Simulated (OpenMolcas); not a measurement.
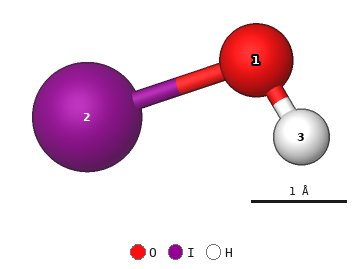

**Figure 1.** The input geometry (ball-and-stick view, seen at a tilt; atoms are numbered from 1 in the order of the input).

Single-point calculation of HIO (part 1 of 2)

HIO (hypoiodous acid), SMILES OI, computed with CASSCF/ANO-RCC-VTZP, DKH2 (OpenMolcas 26.06).

The geometry comes from this level: PBE0-D4/def2-TZVP.

**Input**
```
* HIO CASSCF

&GATEWAY
 Coord
 3
 bohr
 O     -0.71097166    -0.88371152    -0.47885660
 I      2.35669635     0.24602344     1.31721470
 H     -1.64574358     0.63768808    -0.83833920
 Basis=ANO-RCC-MB
 Group=NoSym

&SEWARD

&RASSCF
 FileOrb=$CurrDir/step1.ScfOrb
 Alter=2
 1 26 30
 1 27 31
 Spin=1
 Nactel=6 0 0
 Inactive=28
 Ras2=5
 OrbListing=Nothing
>>> COPY $Project.RunFile RUNFIL1
>>> COPY $Project.RasOrb INPORB

&GATEWAY
 Coord
 3
 bohr
 O     -0.71097166    -0.88371152    -0.47885660
 I      2.35669635     0.24602344     1.31721470
 H     -1.64574358     0.63768808    -0.83833920
 Basis=ANO-RCC-VTZP
 Group=NoSym
 RICD

&SEWARD
>>> COPY $Project.RunFile RUNFIL2

&EXPBAS

&RASSCF
 FileOrb=$Project.ExpOrb
 Spin=1
 Nactel=6 0 0
 Inactive=28
 Ras2=5
 OrbListing=Nothing
 OrbAppear=Compact
```

Run on 1 thread of Arm Neoverse V2, 24 GiB of memory available, shared host.

Launch command:
```bash
export MOLCAS_MEM=1860
pymolcas step2.inp > step2.log
```

**Output**
```
--- Start Module: gateway ---

                                              &GATEWAY

                       available to each process: 1.9 GB of memory, 1 thread

++    Symmetry information:
      ---------------------

                    Character Table for C1

                             E
                    a        1  x, y, xy, Rz, z, xz, Ry, yz, Rx, I
--

++    Basis set information:
      ----------------------

      Basis set label: O.ANO-RCC...2S1P.

      Electronic valence basis set:
      ------------------
      Associated Effective Charge   8.000000 au
      Associated Actual Charge      8.000000 au
      Nuclear Model: Point charge

      Shell  nPrim  nBasis  Cartesian Spherical Contaminant
         s      14       2        X
         p       9       1        X

      Basis set label: I.ANO-RCC...5S4P2D.

      Electronic valence basis set:
      ------------------
      Associated Effective Charge  53.000000 au
      Associated Actual Charge     53.000000 au
      Nuclear Model: Point charge

      Shell  nPrim  nBasis  Cartesian Spherical Contaminant
         s      22       5        X
         p      19       4        X
         d      13       2                 X

      Basis set label: H.ANO-RCC...1S.

      Electronic valence basis set:
      ------------------
      Associated Effective Charge   1.000000 au
      Associated Actual Charge      1.000000 au
      Nuclear Model: Point charge

      Shell  nPrim  nBasis  Cartesian Spherical Contaminant
         s       8       1        X
--

++    Molecular structure info:
      -------------------------

                    ************************************************
                    **** Cartesian Coordinates / bohr, angstrom ****
                    ************************************************

     Center  Label                x              y              z                     x              y              z
        1      O1              -0.710972      -0.883712      -0.478857             -0.376230      -0.467640      -0.253400
        2      I2               2.356696       0.246023       1.317215              1.247110       0.130190       0.697040
        3      H3              -1.645744       0.637688      -0.838339             -0.870890       0.337450      -0.443630

                    ***************************************
                    *    InterNuclear Distances / bohr    *
                    ***************************************

               1 O1            2 I2            3 H3
    1 O1       0.000000
    2 I2       3.729981        0.000000
    3 H3       1.821451        4.562821        0.000000

                    *******************************************
                    *    InterNuclear Distances / angstrom    *
                    *******************************************

               1 O1            2 I2            3 H3
    1 O1       0.000000
    2 I2       1.973821        0.000000
    3 H3       0.963870        2.414541        0.000000
--

            Nuclear Potential Energy            129.68121665 au

--- Stop Module: gateway /rc=_RC_ALL_IS_WELL_ ---

--- Start Module: seward ---

                                              &SEWARD

                       available to each process: 1.9 GB of memory, 1 thread

               SEWARD will generate:
                  Multipole Moment integrals up to order  2
                  Kinetic Energy integrals
                  Nuclear Attraction integrals (point charge)
                  One-Electron Hamiltonian integrals
                  Velocity integrals
                  Relativistic Douglas-Kroll-Hess integrals:
                    - Parametrization         : EXP
                    - DKH order of Hamiltonian: 2
                    - DKH order of Properties : 0
                         - multipole moment operators
                         - electric potential operators
                         - contact operators
                  Orbital angular momentum around (  1.9877   0.1232   1.1025 )
                  Velocity quadrupole around (  1.9877   0.1232   1.1025 )
                  Atomic mean-field integrals
                  Two-Electron Repulsion integrals

                   Integrals are discarded if absolute value <: 1.00E-14
                   Integral cutoff threshold is set to       <: 1.00E-16

            Nuclear Potential Energy            129.68121665 au

      Basis set specifications :
      Symmetry species         a
      Basis functions           33

--- Stop Module: seward /rc=_RC_ALL_IS_WELL_ ---
--- Module seward spent 1 second ---

--- Start Module: rasscf ---

                                              &RASSCF

                       available to each process: 1.9 GB of memory, 1 thread

      Header of the ONEINT file:
      --------------------------

      OrdInt status: non-squared

      Cartesian coordinates in angstrom:
      -----------------------------------------------------
      No.  Label        X            Y            Z
      -----------------------------------------------------
       1   O1        -0.37623000  -0.46764000  -0.25340000
       2   I2         1.24711000   0.13019000   0.69704000
       3   H3        -0.87089000   0.33745000  -0.44363000
      -----------------------------------------------------
      Nuclear repulsion energy =  129.68121665

++    Wave function specifications:
      -----------------------------

      Number of closed shell electrons          56
      Number of electrons in active shells       6
      Max number of holes in RAS1 space          0
      Max nr of electrons in RAS3 space          0
      Number of inactive orbitals               28
      Number of active orbitals                  5
      Number of secondary orbitals               0
      Spin quantum number                      0.0
      State symmetry                             1
--

++    Orbital specifications:
      -----------------------

      Symmetry species                           1
                                                 a
      Frozen orbitals                            0
      Inactive orbitals                         28
      Active orbitals                            5
      RAS1 orbitals                              0
      RAS2 orbitals                              5
      RAS3 orbitals                              0
      Secondary orbitals                         0
      Deleted orbitals                           0
      Number of basis functions                 33
--

++    CI expansion specifications:
      ----------------------------

      Number of CSFs                            50
      Number of spin combinations               55
      Number of determinants                   100
      Number of root(s) required                 1
      Root chosen for geometry opt.              1
      CI root used                               1

      highest root included in the CI            1
      max. size of the explicit Hamiltonian     50
--

++    Optimization specifications:
      ----------------------------

      RASSCF algorithm: Conventional
      Maximum number of macro iterations       200
      Maximum number of SX iterations          100
      Threshold for RASSCF energy            1.000E-08
      Threshold for max MO rotation          1.000E-01
      Threshold for max BLB element          1.000E-04
      Level shift parameter                  5.000E-01
      Make Quasi-Newton update
--

      The MO-coefficients are taken from the file:
      step1.ScfOrb
      Title: SCF orbitals

      Total molecular charge    0.00

      Molecular orbitals exchanged:
        In symmetry  1 :  26  30
        In symmetry  1 :  27  31

      ************************************************************************************************************************
      *                                            Wave function control section                                             *
      ************************************************************************************************************************

                                         RASSCF iterations: Energy and convergence statistics
                                         ----------------------------------------------------

          iter iter root      energy       change     param      element    value   shift minimum  type update hh:mm:ss
 Nr of preliminary CI iterations:   1
      Total energies have been shifted. Add                -7000.00 au
        1   1   11    1  -186.27230888    0.00E+00  -3.39E-01*  25  29 1 -1.80E-02*  0.09   0.00    SX    NO    0:00:00
        2   1   14    1  -186.28625709   -1.39E-02*  1.98E-01*  25  29 1 -6.15E-03*  0.10   0.00    SX    NO    0:00:00
        3   1   12    1  -186.28787836   -1.62E-03*  1.46E-01*  25  33 1 -3.22E-03*  0.10   0.00    SX    NO    0:00:00
        4   1   12    1  -186.28833591   -4.58E-04*  1.12E-01*  25  32 1  1.69E-03*  0.10   0.00    SX    NO    0:00:00
        5   1   12    1  -186.28855891   -2.23E-04*  1.23E-01*  26  32 1  1.50E-03*  0.11   2.50    LS   YES    0:00:00
        6   1   11    1  -186.28872254   -1.64E-04*  1.03E-01*  25  33 1  1.66E-03*  0.11   2.07    LS   YES    0:00:00
        7   1   12    1  -186.28878368   -6.11E-05*  6.77E-02   25  33 1  3.12E-03*  0.11   1.34    QN   YES    0:00:00
        8   1   12    1  -186.28883589   -5.22E-05*  4.45E-02   25  33 1  1.40E-03*  0.11   1.73    LS   YES    0:00:00
        9   1   10    1  -186.28884744   -1.16E-05* -8.68E-03   25  29 1  4.60E-04*  0.11   1.13    QN   YES    0:00:00
       10   1    9    1  -186.28885081   -3.38E-06*  1.60E-03   25  32 1  4.08E-04*  0.11   1.25    QN   YES    0:00:00
       11   1    8    1  -186.28885123   -4.10E-07*  7.46E-04   25  32 1  1.80E-04*  0.11   1.30    QN   YES    0:00:00
       12   1    7    1  -186.28885128   -5.41E-08* -4.23E-04   26  32 1 -3.08E-05   0.11   1.18    QN   YES    0:00:00
       13   1    6    1  -186.28885128   -5.15E-09  -2.43E-04   26  32 1 -1.83E-05   0.11   1.49    QN   YES    0:00:00
      Convergence after 13 iterations
       14   1    6    1  -186.28885129   -1.94E-09  -2.43E-04   25  32 1 -1.16E-05   0.11   1.49    QN   YES    0:00:00

      ************************************************************************************************************************
                                                      Wave function printout:
                       occupation of active orbitals, and spin coupling of open shells (u,d: Spin up or down)
      ************************************************************************************************************************

      Note: transformation to natural orbitals
      has been made, which may change the order of the CSFs.

      printout of CI-coefficients larger than  0.05 for root  1
      energy=   -7186.288851
      conf/sym  11111     Coeff  Weight
             1  22200  -0.97323 0.94718
             6  22002   0.09621 0.00926
            18  u2dud   0.05152 0.00265
            35  02220   0.19083 0.03642

      Natural orbitals and occupation numbers for root  1
      sym 1:   1.920748   1.997468   1.974936   0.080704   0.026144

      ************************************************************************************************************************
      *                                                    Final results                                                     *
      ************************************************************************************************************************

++    Final optimization conditions:
      ------------------------------

      Average CI energy                           -7186.28885129
      RASSCF energy for state  1                  -7186.28885129
      Super-CI energy                                -0.00000000
      RASSCF energy change                           -0.00000000
      Max change in MO coefficients              -2.416E-04
      Max non-diagonal density matrix element    -2.431E-04
      Maximum BLB matrix element                 -1.164E-05
      (orbital pair  25,  32 in symmetry   1)
      Norm of electronic gradient            1.436E-05
--

      Final state energy(ies):
      ------------------------

::    RASSCF root number  1 Total energy:  -7186.28885129
      Von Neumann Entropy (Root   1) =  0.34449

      Mulliken population analysis for root number:  1
      -----------------------------------------------

++    Molecular charges:
      ------------------

      Mulliken charges per centre
      ---------------------------

                O1      I2      H3
      Total    8.5769 52.7721  0.6510

      N-E     -0.5769  0.2279  0.3490

      Total electronic charge=   62.000000

      Total            charge=   -0.000000
--

      Expectation values of various properties for root number:  1
      -----------------------------------------------------------

++    Molecular properties:
      ---------------------

      Charge (e):
                      =   -0.0000
      Dipole Moment (debye):
      Origin of the operator (angstrom)=    1.0518    0.0652    0.5834
                   X= -2.1245E-01               Y=  1.7250E+00               Z=  5.7147E-02           Total=  1.7390E+00
      Quadrupole Moment (debye*angstrom):
      Origin of the operator (angstrom)=    1.0518    0.0652    0.5834
                  XX= -3.2182E+01              XY= -2.1340E+00              XZ=  1.6985E+00              YY= -3.5671E+01
                  YZ= -1.1702E+00              ZZ= -3.4858E+01
      In traceless form (debye*angstrom)
                  XX=  3.0818E+00              XY= -3.2009E+00              XZ=  2.5478E+00              YY= -2.1507E+00
                  YZ= -1.7553E+00              ZZ= -9.3106E-01
--

      LoProp population analysis for root number:  1
      -----------------------------------------------

++    LoProp analysis:
      ----------------

++    Static properties:
      ------------------

      LoProp Charges per center

                   O1       I2       H3
      Nuclear      8.0000  53.0000   1.0000
      Electronic  -8.4576 -52.7948  -0.7476

      Total       -0.4576   0.2052   0.2524
--

      Natural Bond Order analysis for root number:  1
```

Run time: the OpenMolcas run behind this (3 atoms in its input) needed 26 s (wall time) on one thread of Arm Neoverse V2. The machine was shared, so the time is rough.
